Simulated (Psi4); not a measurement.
# CH4FSi (SMILES [CH2][SiH2]F) at UPBE/cc-pCVDZ

What is the vertical ionisation energy of CH4FSi at UPBE/cc-pCVDZ? 

Program for the calculation: Psi4 1.11.

## Step 1: The molecule

CH4FSi: 7 atoms, total charge 0, spin state doublet. As SMILES, `[CH2][SiH2]F`. The shape is that of a PBE0-D4/def2-TZVP optimisation. This is one conformer, not always the lowest.

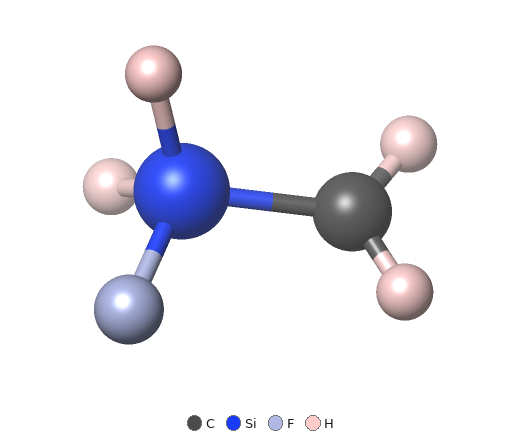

The structure, seen from a chosen angle (carbon dark grey, silicon blue, fluorine light blue, hydrogen pink).

## Step 2: The energy at UPBE/cc-pCVDZ

Contents of ch4fsi.dat:

```
memory 1600 mb

molecule {
  0 2
  C     -1.64765221     0.53120201    -1.16369335
  Si     1.11229280    -0.29725392     0.74171750
  F      1.23323527    -3.30607586     1.04029423
  H     -2.90261933    -0.88061237    -1.96248058
  H     -2.14672888     2.47686403    -1.58340152
  H      0.96357135     0.81371607     3.31703627
  H      3.50355224     0.53384763    -0.47564407
  units au
  symmetry c1
}

set reference uks
set puream true
set scf_type pk
set dft_radial_points 99
set dft_spherical_points 590
set maxiter 100

energy('pbe/cc-pCVDZ')
```

On the command line:

```bash
$ psi4 -n 1 ch4fsi.dat ch4fsi.out
```

ch4fsi.out:

```text
[...]
  Running in c1 symmetry.
[...]
  Nuclear repulsion =  107.849747826140572
[...]
  Multiplicity = 2
[...]
  Nalpha       = 17
  Nbeta        = 16
[...]
    Number of basis functions: 83
[...]
   @UKS iter   1:  -429.29176062520833   -2.54507e-01   8.56640e-03 DIIS/ADIIS
[...]
   @UKS iter   9:  -429.52732428171709   -2.43756e-08   7.55080e-07 DIIS
[...]
   @S^2 Observed:                7.531984401E-01
[...]
    Orbital Energies [Eh]
    ---------------------
    Alpha Occupied:
       1A    -65.430973     2A    -24.245240     3A     -9.913188
       4A     -5.079714     5A     -3.492428     6A     -3.487454
       7A     -3.487442     8A     -1.074911     9A     -0.632611
      10A     -0.485773    11A     -0.401789    12A     -0.379151
      13A     -0.376992    14A     -0.364766    15A     -0.302174
      16A     -0.298094    17A     -0.209315
    Alpha Virtual:
      18A     -0.007352    19A      0.039170    20A      0.061116
      21A      0.094463    22A      0.096171    23A      0.107708
      24A      0.240181    25A      0.275416    26A      0.293211
[...]
  @UKS Final Energy:  -429.52732428171709
   => Energetics <=
    Nuclear Repulsion Energy =            107.8497478261405718
    One-Electron Energy =                -808.6807544485064909
    Two-Electron Energy =                 309.3280389284186640
    DFT Exchange-Correlation Energy =     -38.0243565877697662
    Empirical Dispersion Energy =           0.0000000000000000
    VV10 Nonlocal Energy =                  0.0000000000000000
    Total Energy =                       -429.5273242817170853
  UHF NO Occupations:
  HONO-2 :   15  A 1.9997960
  HONO-1 :   16  A 1.9989252
[...]
 Multipole Moments:
 ------------------------------------------------------------------------------------
     Multipole            Electronic (a.u.)      Nuclear  (a.u.)        Total (a.u.)
 ------------------------------------------------------------------------------------
 L = 1.  Multiply by 2.5417464519 to convert [e a0] to [Debye]
 Dipole X            :          1.4549701           -1.7037847           -0.2488146
 Dipole Y            :         -4.0561326            4.5750282            0.5188956
 Dipole Z            :          1.2689799           -1.4740758           -0.2050960
 Magnitude           :                                                    0.6109220
[...]
```

Run time: 11 s. Hardware: 1 thread of AMD EPYC 9B45 (Zen 5), shared host; peak memory 1.1 GiB.

## Step 3: The singlet cation

Contents of input.in:

```
memory 1.6 GB

molecule m {
  1 1
  C     -1.64765221     0.53120201    -1.16369335
  Si     1.11229280    -0.29725392     0.74171750
  F      1.23323527    -3.30607586     1.04029423
  H     -2.90261933    -0.88061237    -1.96248058
  H     -2.14672888     2.47686403    -1.58340152
  H      0.96357135     0.81371607     3.31703627
  H      3.50355224     0.53384763    -0.47564407
  units au
  symmetry c1
}

set basis cc-pCVDZ
set reference rks
set puream true
set scf_type pk
set dft_radial_points 99
set dft_spherical_points 590

energy_value, wavefunction = energy("pbe", return_wfn=True)
print_variables()
```

On the command line:

```bash
$ psi4 -n 1 input.in input.out
```

input.out:

```text
[...]
  Running in c1 symmetry.
[...]
  Nuclear repulsion =  107.849747826140572
[...]
  Multiplicity = 1
[...]
  Nalpha       = 16
  Nbeta        = 16
[...]
    Number of basis functions: 83
[...]
   @RKS iter   1:  -429.10371837833009   -6.64648e-02   5.82193e-03 DIIS/ADIIS
[...]
   @RKS iter  10:  -429.18300031867591   -1.57528e-08   3.98627e-07 DIIS
[...]
    Orbital Energies [Eh]
    ---------------------
    Doubly Occupied:
       1A    -65.682074     2A    -24.462286     3A    -10.254781
       4A     -5.332128     5A     -3.743622     6A     -3.740972
       7A     -3.739901     8A     -1.289608     9A     -0.916871
      10A     -0.733011    11A     -0.674147    12A     -0.619718
      13A     -0.601664    14A     -0.600775    15A     -0.544562
      16A     -0.531061
[...]
  @RKS Final Energy:  -429.18300031867591
   => Energetics <=
    Nuclear Repulsion Energy =            107.8497478261405718
    One-Electron Energy =                -800.3384118065312123
    Two-Electron Energy =                 300.9818266663706936
    DFT Exchange-Correlation Energy =     -37.6761630046560398
    Empirical Dispersion Energy =           0.0000000000000000
    VV10 Nonlocal Energy =                  0.0000000000000000
    Total Energy =                       -429.1830003186759086
[...]
 Multipole Moments:
 ------------------------------------------------------------------------------------
     Multipole            Electronic (a.u.)      Nuclear  (a.u.)        Total (a.u.)
 ------------------------------------------------------------------------------------
 L = 1.  Multiply by 2.5417464519 to convert [e a0] to [Debye]
 Dipole X            :          0.7238063           -1.7037847           -0.9799784
 Dipole Y            :         -2.7646085            4.5750282            1.8104197
 Dipole Z            :          0.6823894           -1.4740758           -0.7916865
 Magnitude           :                                                    2.2056166
[...]
```

It took 8.1 s on 1 thread of AMD EPYC 9B45 (Zen 5), shared host; peak memory 1.1 GiB.

## Step 4: Outcome

Level: UPBE/cc-pCVDZ.

| quantity | value |
| --- | --- |
| doublet CH4FSi: total energy | -429.52732 Eh |
| doublet CH4FSi: dipole moment | 1.55 D |
| doublet CH4FSi: HOMO energy (highest over α and β) | -5.70 eV |
| doublet CH4FSi: LUMO energy (lowest over α and β) | -3.55 eV |
| doublet CH4FSi: ⟨S²⟩ | 0.753 |
| singlet cation: total energy | -429.18300 Eh |
| singlet cation: HOMO energy | -14.45 eV |
| singlet cation: LUMO energy | -12.79 eV |
| singlet cation: HOMO–LUMO gap | 1.66 eV |
| vertical ionisation energy (to the singlet cation) | 9.370 eV |

What this shows: Removing an electron at fixed nuclei costs 9.37 eV (216 kcal/mol). Only the singlet of the ionised species was computed; a triplet could lie lower.
